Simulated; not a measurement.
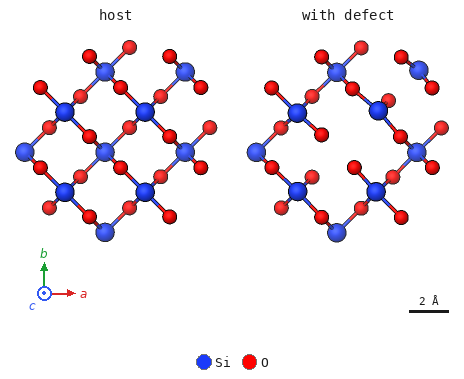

Left: perfect SiO$_{2}$. Right: the same region with a pair of point defects, after relaxing the atoms in a supercell of 72 sites. The picture is a ball-and-stick view of the atoms within 5.4 Å of one point, in a slice 4.2 Å thick across the line of sight, seen along the c axis.

Level of theory: DFT, PBEsol, PAW, plane waves. (plane-wave cutoff 420 eV; k-point mesh 1 × 1 × 1; mesh shifted by (0.25, 0.25, 0.25); collinear spin) Fermi-Dirac smearing of 0.01 eV. The axes drawn are those of the host's conventional cell.

Question: What kind of defect was made?

Answer: A silicon atom is taken out (a vacancy) and an oxygen atom is taken out (a vacancy), the two sites 1.8 Å apart.

The charge state of the cell is 0.

Question: How does the lattice respond?

Answer: Around the empty Si site the host had 6 O at 1.77 to 1.82 Å; after relaxation the nearest atoms are 5 O at 1.85 to 1.88 Å. Around the empty O site the host had 3 Si at 1.77 to 1.82 Å; after relaxation the nearest atoms are 2 Si at 1.94 Å, 1 O at 1.99 Å. Of the host's atoms, an oxygen atom moves furthest from its site, by 0.30 Å. The cell's net moment is 1.99 μB.

Limits of the set-up: the periodic images lie only 8.0 Å apart, so the values are limited by the cell's size.

Run time: the PBEsol relaxation behind this (70 atoms in its input) took 5.7 s of wall time on one NVIDIA GB200 GPU, with 8 threads of Arm Neoverse V2. Command: `dft run in.yaml --threads 8 --pin off --max-ram 118750MiB --runs-dir r --events-out ev --progress --plain --backend cuda --devices 0, --max-vram 170GiB`. The machine was shared, and the program was a development build.
